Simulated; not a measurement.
# Electron bands of arsenene bilayer

Arsenene bilayer, with a = 3.669 Å in the plane. These bands were taken from a PBE calculation by the program (a plane-wave cutoff of 420 eV and 18 × 18 × 1 k-points). Zero is the top of the valence band.

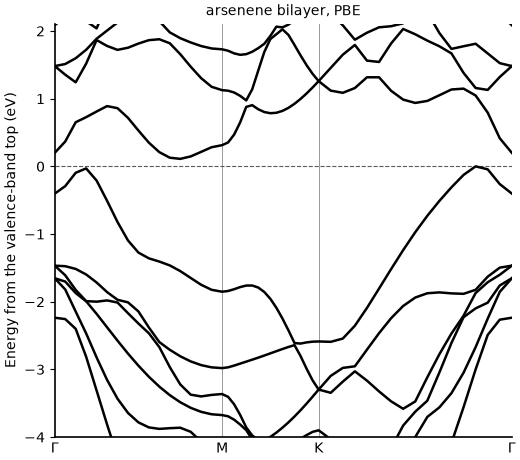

Along this path the valence-band top lies between Γ and K (about 19 % of the way from Γ) and the conduction-band bottom between M and Γ (about 25 % of the way from M). That makes an indirect gap of 0.11 eV. Vertical transitions start at 0.60 eV, at Γ. Gaps from PBE tend to fall short of measured ones, often by a third or more. Spin–orbit coupling isn't included.

| point | highest filled (eV) | lowest empty (eV) | difference (eV) |
| --- | --- | --- | --- |
| Γ | −0.40 | 0.20 | 0.60 |
| M | −1.85 | 0.31 | 2.16 |
| K | −2.59 | 1.26 | 3.85 |

Measured cost: 41 s on 4 threads of Arm Neoverse N1, shared host (SCF, bands and DOS, PBE-D3(BJ), As, 4 atoms, k-mesh 18×18×1, cutoff 420 eV).
